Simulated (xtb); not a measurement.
# One shape, several levels: C2H2BrF (SMILES F/C=C/Br)

We compute a comparison of 3 runs (GFN2-xTB, GFN0-xTB, GFN1-xTB) of C2H2BrF. 

The calculation is run with xtb 6.7.1.

10 further runs of the same task are left out: 10 set aside as unsound or not needed.

### 1 The system as given

The species is C2H2BrF (6 atoms), meant as a singlet with charge 0. SMILES: `F/C=C/Br`. The C3–Br4 distance was set to 2.438 Å, away from the relaxed value.

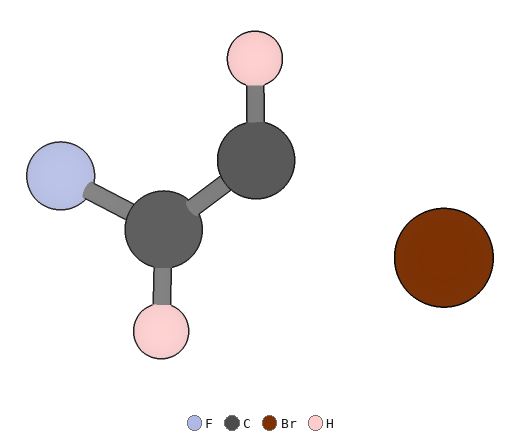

Viewed from a chosen angle; fluorine light blue, carbon dark grey, bromine brown, hydrogen pink.

### 2 Energy and gradient at GFN2-xTB (run 1)

File .CHRG:

```
0
```

File .UHF:

```
0
```

File in.coord:

```
$coord angs
     1.2713020     1.9243990     0.6195820  F
     0.7416620     0.8594390     0.0116020  C
    -0.2262380     0.1652690     0.5818620  C
    -1.2043800    -1.7720100    -0.5285700  Br
     1.1900920     0.6564390    -0.9499180  H
    -0.6437780     0.4018590     1.5467520  H
$end
```

Command:

```
$ xtb in.coord --grad | tee run.log
```

The program printed:

```text
* xtb version 6.7.1
[...]
          :  # basis functions                  24          :
[...]
          :  # electrons                        24          :
[...]
          :  Hamiltonian                  GFN2-xTB          :
[...]
          :  net charge                          0          :
          :  unpaired electrons                  0          :
[...]
   *** convergence criteria satisfied after 12 iterations ***
[...]
         ::                     SUMMARY                     ::
         :::::::::::::::::::::::::::::::::::::::::::::::::::::
         :: total energy             -14.026922730821 Eh    ::
         :: gradient norm              0.073969620271 Eh/a0 ::
         :: HOMO-LUMO gap              1.972856699240 eV    ::
         ::.................................................::
         :: SCC energy               -14.126862650200 Eh    ::
         :: -> isotropic ES            0.015045056161 Eh    ::
         :: -> anisotropic ES         -0.001531427975 Eh    ::
         :: -> anisotropic XC          0.000837442581 Eh    ::
         :: -> dispersion             -0.002614695020 Eh    ::
         :: repulsion energy           0.099939919379 Eh    ::
         :: add. restraining           0.000000000000 Eh    ::
         :: total charge              -0.000000000000 e     ::
         :::::::::::::::::::::::::::::::::::::::::::::::::::::
[...]
        12        2.0000           -0.4192870             -11.4094 (HOMO)
        13                         -0.3467859              -9.4365 (LUMO)
[...]
     #   Z          covCN         q      C6AA      α(0)
     1   9 F        0.787    -0.174    10.967     3.912
     2   6 C        2.691     0.142    24.896     8.166
     3   6 C        2.496    -0.007    28.384     8.701
     4  35 Br       0.586    -0.176   186.496    22.005
     5   1 H        0.926     0.095     1.827     2.114
     6   1 H        0.926     0.120     1.611     1.985
[...]
     #   Z sym  total        # sym  WBO       # sym  WBO       # sym  WBO
 ---------------------------------------------------------------------------
     1   9 F    1.152 --     2 C    0.988     3 C    0.106
     2   6 C    3.890 --     3 C    1.927     1 F    0.988     5 H    0.949
     3   6 C    3.910 --     2 C    1.927     6 H    0.952     4 Br   0.921
                             1 F    0.106
     4  35 Br   1.004 --     3 C    0.921
     5   1 H    0.991 --     2 C    0.949
     6   1 H    0.986 --     3 C    0.952
 ---------------------------------------------------------------------------
[...]
molecular dipole:
                 x           y           z       tot (Debye)
 q only:        0.254       0.396       0.148
   full:        0.125       0.127      -0.017       0.455
molecular quadrupole (traceless):
[...]
          | TOTAL ENERGY              -14.026922730821 Eh   |
          | GRADIENT NORM               0.073969620271 Eh/α |
          | HOMO-LUMO GAP               1.972856699240 eV   |
           -------------------------------------------------
[...]
```

Standard error:

```text
normal termination of xtb
```

It took 0.038 s on 1 thread of Intel Xeon Platinum 8559C (Emerald Rapids), shared host.

### 3 Energy and gradient at GFN0-xTB (run 2)

File start.xyz:

```xyz
6
C2H2BrF
F      1.27130200     1.92439900     0.61958200
C      0.74166200     0.85943900     0.01160200
C     -0.22623800     0.16526900     0.58186200
Br    -1.20438000    -1.77201000    -0.52857000
H      1.19009200     0.65643900    -0.94991800
H     -0.64377800     0.40185900     1.54675200
```

Command:

```
$ xtb start.xyz --grad --gfn 0 > xtb.out
```

The program printed:

```text
* xtb version 6.7.1
[...]
          :  # basis functions                  26          :
[...]
          :  # electrons                        24          :
[...]
 Zeroth order Hamiltonian       ...        0 min,  0.000 sec ( 13.546%)
[...]
         ::                     SUMMARY                     ::
         :::::::::::::::::::::::::::::::::::::::::::::::::::::
         :: total energy             -12.771515270507 Eh    ::
         :: gradient norm              0.060864870979 Eh/a0 ::
         :: HOMO-LUMO gap              1.801666248111 eV    ::
         ::.................................................::
         :: H0 energy                -12.824195715616 Eh    ::
         :: repulsion energy           0.107106514160 Eh    ::
         :: electrostat energy        -0.040401257105 Eh    ::
         :: -> Gsolv                   0.000000000000 Eh    ::
         ::    -> Gsasa                0.000000000000 Eh    ::
         ::    -> Gshift               0.000000000000 Eh    ::
         :: dispersion energy         -0.001127195632 Eh    ::
         :: short-range corr.         -0.012897616314 Eh    ::
         :: add. restraining           0.000000000000 Eh    ::
         :: total charge               0.000000000000 e     ::
         :::::::::::::::::::::::::::::::::::::::::::::::::::::
[...]
        12        2.0000           -0.4142114             -11.2713 (HOMO)
        13                         -0.3480014              -9.4696 (LUMO)
[...]
     #   Z          covCN         q      C6AA      α(0)
     1   9 F        0.787    -0.206    11.351     3.881
     2   6 C        2.691     0.174    25.616     8.257
     3   6 C        2.496    -0.088    32.054     9.219
     4  35 Br       0.586    -0.187   183.219    21.823
     5   1 H        0.926     0.123     1.590     1.972
     6   1 H        0.926     0.184     1.182     1.700
[...]
     #   Z sym  total        # sym  WBO       # sym  WBO       # sym  WBO
 ---------------------------------------------------------------------------
     1   9 F    1.198 --     2 C    0.978     3 C    0.120
     2   6 C    3.881 --     3 C    1.916     1 F    0.978     5 H    0.961
     3   6 C    3.887 --     2 C    1.916     6 H    0.966     4 Br   0.884
                             1 F    0.120
     4  35 Br   0.999 --     3 C    0.884
     5   1 H    1.011 --     2 C    0.961
     6   1 H    0.998 --     3 C    0.966
 ---------------------------------------------------------------------------
[...]
          | TOTAL ENERGY              -12.771515270507 Eh   |
          | GRADIENT NORM               0.060864870979 Eh/α |
          | HOMO-LUMO GAP               1.801666248111 eV   |
           -------------------------------------------------
[...]
```

Standard error:

```text
normal termination of xtb
```

It took 0.03 s on 1 thread of Intel Xeon Platinum 8559C (Emerald Rapids), shared host.

### 4 Energy and forces at GFN1-xTB (run 3)

File struc.tmol:

```
$coord
      2.402412601689      3.636587064504      1.170840291748  f
      1.401538057042      1.624104330822      0.021924602498  c
     -0.427527858983      0.312313146891      1.099559822327  c
     -2.275948349977     -3.348613590098     -0.998852537693  br
      2.248947943108      1.240489927523     -1.795084860852  h
     -1.216564105059      0.759403450716      2.922937662717  h
$end
```

Command:

```
$ xtb --gfn 1 --chrg 0 --grad --json --parallel 1 -- struc.tmol > run.log
```

The program printed:

```text
* xtb version 6.7.1
[...]
          :  # basis functions                  26          :
[...]
          :  # electrons                        24          :
[...]
          :  Hamiltonian                  GFN1-xTB          :
[...]
          :  net charge                          0          :
          :  unpaired electrons                  0          :
[...]
   *** convergence criteria satisfied after 11 iterations ***
[...]
         ::                     SUMMARY                     ::
         :::::::::::::::::::::::::::::::::::::::::::::::::::::
         :: total energy             -14.227615788068 Eh    ::
         :: gradient norm              0.091902879858 Eh/a0 ::
         :: HOMO-LUMO gap              2.216080981221 eV    ::
         ::.................................................::
         :: SCC energy               -14.321752716356 Eh    ::
         :: -> electrostatic           0.017980641001 Eh    ::
         :: repulsion energy           0.095682928017 Eh    ::
         :: dispersion energy         -0.001545999729 Eh    ::
         :: halogen bond corr.         0.000000000000 Eh    ::
         :: add. restraining           0.000000000000 Eh    ::
         :: total charge               0.000000000000 e     ::
         :::::::::::::::::::::::::::::::::::::::::::::::::::::
[...]
        12        2.0000           -0.4387203             -11.9382 (HOMO)
        13                         -0.3572808              -9.7221 (LUMO)
[...]
     #   Z sym  total        # sym  WBO       # sym  WBO       # sym  WBO
 ---------------------------------------------------------------------------
     1   9 f    1.109 --     2 c    0.949
     2   6 c    3.871 --     3 c    1.937     5 h    0.964     1 f    0.949
     3   6 c    3.939 --     2 c    1.937     6 h    0.977     4 br   0.927
     4  35 br   1.011 --     3 c    0.927
     5   1 h    1.014 --     2 c    0.964
     6   1 h    1.008 --     3 c    0.977
 ---------------------------------------------------------------------------
[...]
          | TOTAL ENERGY              -14.227615788068 Eh   |
          | GRADIENT NORM               0.091902879858 Eh/α |
          | HOMO-LUMO GAP               2.216080981221 eV   |
           -------------------------------------------------
[...]
```

Standard error:

```text
normal termination of xtb
```

Wall time 0.03 s (1 thread of Intel Xeon Platinum 8559C (Emerald Rapids), shared host).

### 5 Overview of the runs

| run | level | energy (Eh) | dipole moment (D) | HOMO energy (eV) | LUMO energy (eV) | wall time |
| --- | --- | --- | --- | --- | --- | --- |
| 1 | GFN2-xTB | -14.026923 | 0.46 | -11.41 | -9.44 | 0.038 s |
| 2 | GFN0-xTB | -12.771515 | 1.54 | -11.27 | -9.47 | 0.03 s |
| 3 | GFN1-xTB | -14.227616 | 0.53 | -11.94 | -9.72 | 0.03 s |

### 6 Outcome

| quantity | value |
| --- | --- |
| run 3: total energy | -14.22762 Eh |
| run 3: dipole moment | 0.53 D |
| run 3: HOMO energy | -11.94 eV |
| run 3: LUMO energy | -9.72 eV |
| run 3: HOMO–LUMO gap | 2.22 eV |
| run 3: dispersion energy | -4.06 kJ/mol |
| run 3: largest force on an atom | 3.880 eV/Å |

The dipole moment (its size) runs from 0.46 D (GFN2-xTB) to 1.54 D (GFN0-xTB). The HOMO–LUMO gap runs from 1.80 eV (GFN0-xTB) to 2.22 eV (GFN1-xTB). Force-field and semi-empirical energies have zeros of their own, so their totals don't compare. All runs together took 0.098 s, the longest 0.038 s.
